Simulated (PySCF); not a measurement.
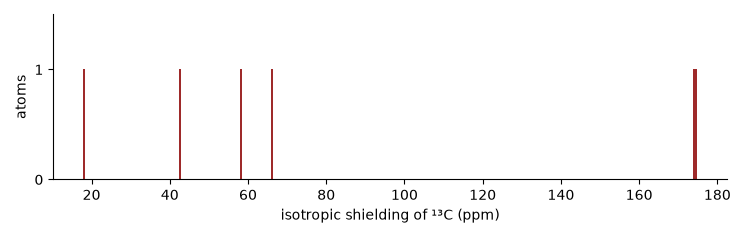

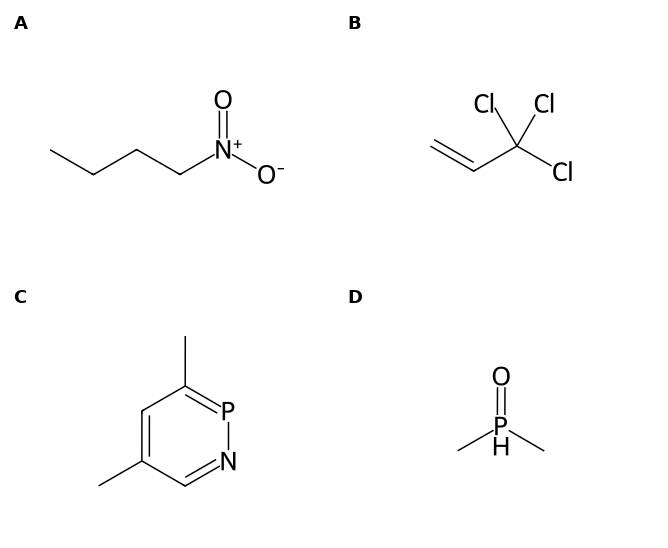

The sticks are computed shieldings of one of the molecules, for one fixed geometry (PBE0-D3(BJ)/def2-SVP) without averaging over rotations. Low shielding means a high chemical shift. Method: GIAO PBE0/cc-pVDZ NMR shielding, non-relativistic, gas phase (PySCF 2.14.0).

**Match the spectrum to a structure.**

C, `Cc1cnpc(C)c1`. Its 6 C atoms give lines at 18.0, 42.6, 58.1, 66.1, 174.0, 174.6 ppm.

Timing: 4 timed runs behind this (PBE0/cc-pVDZ NMR shielding; inputs of 9 to 16 atoms) took 4.7 to 24 s of wall time each, on one thread of various Arm Neoverse processors. The hosts were shared with other jobs.
